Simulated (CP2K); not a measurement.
# Core excitations of propylene carbonate, part 3 of 3

Aim: the absorption lines of gas-phase propylene carbonate (O K edge), atom by atom, and how they depend on functional, basis and the core-level correction.

CP2K 2026.2; core excitations of propylene carbonate by linear-response TDDFT with core-valence separation.

So far. Step 4 (GW2X correction, O K edge): Against PBEh(45%) in aug-cc-pVDZ, the leading lines move by +4.77 eV (O4, to 536.74), +5.13 eV (O6, to 533.33) and +4.64 eV (O7, to 536.54). Step 6 (Another basis, O K edge): Against PBEh(45%) in aug-cc-pVDZ, the leading lines move by -0.44 eV (O4, to 531.53), -0.65 eV (O6, to 527.55) and -0.43 eV (O7, to 531.47); the strength of O4's goes from 0.0164 to 0.0242.

**7. Scalar relativity, O K edge**

Level of this step: core excitations by linear-response TDDFT with core-valence separation, all-electron GAPW, PBEh(45%) (CP2K).

Changed: relativity from none to ZORA.

Input file run.inp:

```
&GLOBAL
  PROJECT mol
  RUN_TYPE ENERGY
  PRINT_LEVEL LOW
  PREFERRED_DIAG_LIBRARY SCALAPACK
&END GLOBAL
&FORCE_EVAL
  &DFT
    BASIS_SET_FILE_NAME EMSL_BASIS_SETS
    POTENTIAL_FILE_NAME POTENTIAL
    AUTO_BASIS RI_XAS MEDIUM
    CHARGE 0
    &MGRID
      CUTOFF 300
      REL_CUTOFF 50
      NGRIDS 5
    &END MGRID
    &QS
      METHOD GAPW
    &END QS
    &POISSON
      PERIODIC NONE
      PSOLVER WAVELET
    &END POISSON
    &SCF
      SCF_GUESS ATOMIC
      EPS_SCF 1.0E-07
      MAX_SCF 60
    &END SCF
    &RELATIVISTIC
      METHOD ZORA
      ZORA_TYPE MP
      TRANSFORMATION ATOM
    &END RELATIVISTIC
    &XC
      &XC_FUNCTIONAL
        &HYB_GGA_XC_PBEH
          _BETA 0.45
        &END HYB_GGA_XC_PBEH
      &END XC_FUNCTIONAL
      &HF
        FRACTION 0.45
        &MEMORY
          MAX_MEMORY 6000
        &END MEMORY
      &END HF
    &END XC
    &XAS_TDP
      &DONOR_STATES
        DEFINE_EXCITED BY_INDEX
        ATOM_LIST 4 6 7
        STATE_TYPES 1s 1s 1s
        N_SEARCH 7
        LOCALIZE
      &END DONOR_STATES
      TAMM_DANCOFF T
      N_EXCITED 30
      GRID O 150 200
      &KERNEL
        RI_REGION 3
        &XC_FUNCTIONAL
          &HYB_GGA_XC_PBEH
            _BETA 0.45
          &END HYB_GGA_XC_PBEH
        &END XC_FUNCTIONAL
        &EXACT_EXCHANGE
          FRACTION 0.45
        &END EXACT_EXCHANGE
      &END KERNEL
    &END XAS_TDP
    &LOCALIZE
    &END LOCALIZE
  &END DFT
  &SUBSYS
    &CELL
      ABC 13 13 13
      PERIODIC NONE
    &END CELL
    &TOPOLOGY
      &CENTER_COORDINATES
      &END CENTER_COORDINATES
    &END TOPOLOGY
    &COORD
      C     1.645085    0.058038    0.402571
      C     0.356833    0.148951   -0.384248
      C    -0.627541   -1.008274   -0.176709
      O    -1.930347   -0.373543   -0.214463
      C    -1.759887    0.975800    0.007241
      O    -2.659694    1.761285    0.144375
      O    -0.427266    1.303946    0.050718
      H     1.441414   -0.065379    1.474201
      H     2.252658    0.959841    0.260167
      H     2.232386   -0.804210    0.056097
      H     0.563142    0.296826   -1.456042
      H    -0.586514   -1.763687   -0.968790
      H    -0.500269   -1.489594    0.804880
    &END COORD
    &KIND C
      BASIS_SET aug-cc-pVDZ
      POTENTIAL ALL
    &END KIND
    &KIND O
      BASIS_SET aug-cc-pVDZ
      POTENTIAL ALL
    &END KIND
    &KIND H
      BASIS_SET aug-cc-pVDZ
      POTENTIAL ALL
    &END KIND
  &END SUBSYS
&END FORCE_EVAL
```

On the command line:

```
OMP_NUM_THREADS=2 cp2k.psmp -i run.inp -o run.out
```

Numbers of over 12 decimals in the logs are rounded to 6 here.

The program printed:

```text
 [... SCF ...]
 Total energy:                                              -381.670061
 [...]
  # Start of calculations for donor state of type 1s for atom   6 of kind O
    The following localized MO(s) have been associated with the donor state(s)
    based on the overlap with the components of a minimal STO basis:
                                             Spin   MO index     overlap(sum)
                                                1          3          0.99328
[...]
Mulliken population analysis retricted to the associated MO(s) yields:
                                                  Spin  MO index     charge
                                                     1         1      0.994
    Calculations done:
    First singlet XAS excitation energy (eV):                532.924566
  !===========================================================================!
  !     End of TDDFPT driven X-rays absorption spectroscopy calculations      !
  !===========================================================================!
 ENERGY| Total FORCE_EVAL ( QS ) energy [hartree]           -381.670061
```

Wall time 1.8 min (2 threads of Intel Xeon Platinum 8375C at 2.90GHz (Ice Lake), shared host); peak memory 2.3 GiB; 3.2 min of CPU time.

Against PBEh(45%) in aug-cc-pVDZ, the leading lines move by +0.95 eV (O4, to 532.92), +0.95 eV (O6, to 529.15) and +0.95 eV (O7, to 532.85).

**8. A changed run, O K edge**

In this try the input is made faulty on purpose, to show what that does.

Input file run.inp:

```
&GLOBAL
  PROJECT mol
  RUN_TYPE ENERGY
  PRINT_LEVEL LOW
  PREFERRED_DIAG_LIBRARY SCALAPACK
&END GLOBAL
&FORCE_EVAL
  &DFT
    BASIS_SET_FILE_NAME EMSL_BASIS_SETS
    POTENTIAL_FILE_NAME POTENTIAL
    AUTO_BASIS RI_XAS MEDIUM
    CHARGE 0
    &MGRID
      CUTOFF 300
      REL_CUTOFF 50
      NGRIDS 5
    &END MGRID
    &QS
      METHOD GAPW
    &END QS
    &POISSON
      PERIODIC NONE
      PSOLVER WAVELET
    &END POISSON
    &SCF
      SCF_GUESS RESTART
      EPS_SCF 1.0E-07
      MAX_SCF 60
    &END SCF
    &XC
      &XC_FUNCTIONAL
        &HYB_GGA_XC_PBEH
          _BETA 0.45
        &END HYB_GGA_XC_PBEH
      &END XC_FUNCTIONAL
      &HF
        FRACTION 0.45
        &MEMORY
          MAX_MEMORY 6000
        &END MEMORY
      &END HF
    &END XC
    &XAS_TDP
      &DONOR_STATES
        DEFINE_EXCITED BY_INDEX
        ATOM_LIST 4 6 7
        STATE_TYPES 1s 1s 1s
        N_SEARCH 7
        LOCALIZE
      &END DONOR_STATES
      TAMM_DANCOFF T
      N_EXCITED 30
      GRID O 10 15
      &KERNEL
        RI_REGION 3
        &XC_FUNCTIONAL
          &HYB_GGA_XC_PBEH
            _BETA 0.45
          &END HYB_GGA_XC_PBEH
        &END XC_FUNCTIONAL
        &EXACT_EXCHANGE
          FRACTION 0.45
        &END EXACT_EXCHANGE
      &END KERNEL
    &END XAS_TDP
    &LOCALIZE
    &END LOCALIZE
  &END DFT
  &SUBSYS
    &CELL
      ABC 13 13 13
      PERIODIC NONE
    &END CELL
    &TOPOLOGY
      &CENTER_COORDINATES
      &END CENTER_COORDINATES
    &END TOPOLOGY
    &COORD
      C     1.645085    0.058038    0.402571
      C     0.356833    0.148951   -0.384248
      C    -0.627541   -1.008274   -0.176709
      O    -1.930347   -0.373543   -0.214463
      C    -1.759887    0.975800    0.007241
      O    -2.659694    1.761285    0.144375
      O    -0.427266    1.303946    0.050718
      H     1.441414   -0.065379    1.474201
      H     2.252658    0.959841    0.260167
      H     2.232386   -0.804210    0.056097
      H     0.563142    0.296826   -1.456042
      H    -0.586514   -1.763687   -0.968790
      H    -0.500269   -1.489594    0.804880
    &END COORD
    &KIND C
      BASIS_SET aug-cc-pVDZ
      POTENTIAL ALL
    &END KIND
    &KIND O
      BASIS_SET aug-cc-pVDZ
      POTENTIAL ALL
    &END KIND
    &KIND H
      BASIS_SET aug-cc-pVDZ
      POTENTIAL ALL
    &END KIND
  &END SUBSYS
&END FORCE_EVAL
```

The program printed:

```text
 [... SCF ...]
 Total energy:                                              -381.374751
 [...]
  # Start of calculations for donor state of type 1s for atom   6 of kind O
    The following localized MO(s) have been associated with the donor state(s)
    based on the overlap with the components of a minimal STO basis:
                                             Spin   MO index     overlap(sum)
                                                1          3          0.99576
[...]
Mulliken population analysis retricted to the associated MO(s) yields:
                                                  Spin  MO index     charge
                                                     1         1      0.997
    Calculations done:
    First singlet XAS excitation energy (eV):                531.971945
  !===========================================================================!
  !     End of TDDFPT driven X-rays absorption spectroscopy calculations      !
  !===========================================================================!
 ENERGY| Total FORCE_EVAL ( QS ) energy [hartree]           -381.374751
```

Wall time 29 s (2 threads); peak memory 2.2 GiB.

The input has a fault: the atomic grid of the kernel is far too coarse. Against PBEh(45%) in aug-cc-pVDZ, the leading lines move by 0.00 eV (O4, to 531.97), -0.01 eV (O6, to 528.19) and 0.00 eV (O7, to 531.90).

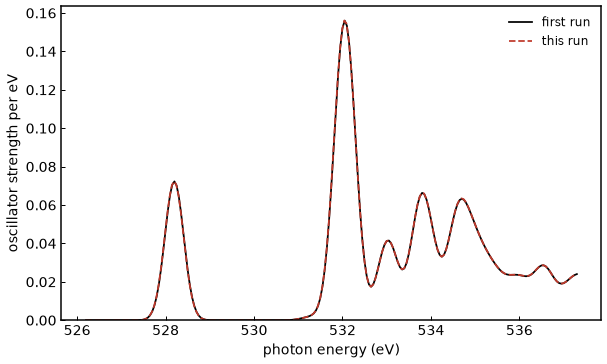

This run beside the first.

**9. The O K edge level by level**

| level | exact exchange (%) | O4 (eV) | O6 (eV) | O7 (eV) |
| --- | --- | --- | --- | --- |
| PBE | 0 | 512.10 | 510.29* | 512.05 |
| PBEh(45%) | 45 | 531.97 | 528.20 | 531.90 |
| PBEh(45%) + GW2X | 45 | 536.74 | 533.33 | 536.54 |

Leading lines; a star marks one with a weaker line over the strength cut below it.

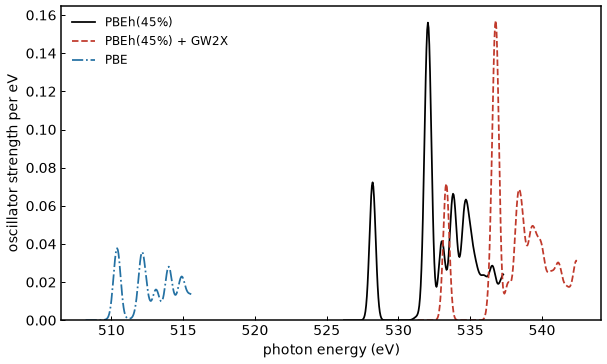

The spectrum at each level.

**10. Results**

```yaml
o_1s_ionisation_energy_pbeh_45_gw2x: O4 539.63, O6 537.96 and O7 539.45 eV
o_k_edge_leading_lines_pbeh_45_gw2x: O4 536.74 eV, O6 533.33 eV and O7 536.54 eV
```

ZORA raises the O K line by 0.95 eV in this basis. At the O K edge the leading line of O4 moves from 512.1 eV (PBE) to 532.0 eV (PBEh(45%)); with GW2X it lies at 536.7 eV (PBEh(45%)). At PBEh(45%) + GW2X the leading lines run from O6 (bonded to C) to O4 (bonded to 2 C) over 3.41 eV. Lines are vertical, at one geometry, with no vibrational structure. GW2X ionisation energies and lines can be off by 1 to 2 eV either way, and a good line position may hide errors that cancel. These values hold no scalar relativity, about 0.4 eV for O 1s. Rydberg lines, and the discretised continuum above threshold, depend on the basis and the box.

[Banner, clock and machine lines of the logs are left out without a mark of their own.]

[Logs are printed without paths, hosts, clocks, repeated set-up lines and the standing remarks that a program may print on its own settings, such as how far it seeks lower states.]

[Hosts, paths, dates, database ids (printed as entryN), source tags and the programs' standing remarks are cut or masked in the printed files.]
